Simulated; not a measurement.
# K on Al(100): the work function

The potential energy of an electron, averaged over planes parallel to the surface, for a clean slab of Al(100) and one with K on its upper face (PBE). Zero is each slab's Fermi level.

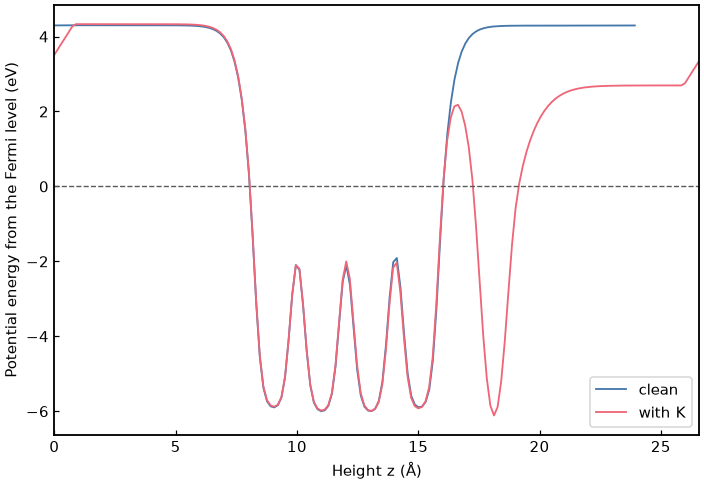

There is one K atom to 16.4 Å² of surface. K lowers the work function of the covered face from 4.29 to 2.70 eV; the bare lower face of the same slab stays at 4.33 eV. A drop means that the layer carries a dipole with its positive end outwards, of 0.14 e Å for each adsorbate. The slopes at the cell's edges are the counter-step of the dipole correction.

Unless a measurement is named, the values are calculated.

Wall times of the underlying runs (PBE, cutoff 420 eV), all on 2 threads of Arm Neoverse V1, shared host:

| run | formula | atoms | k-mesh | wall time |
| --- | --- | --- | --- | --- |
| relaxation of atoms | Al | 4 | 12×12×1 | 7.4 s |
| relaxation of atoms and DOS | KAl8 | 18 | 6×6×1 | 92 s |
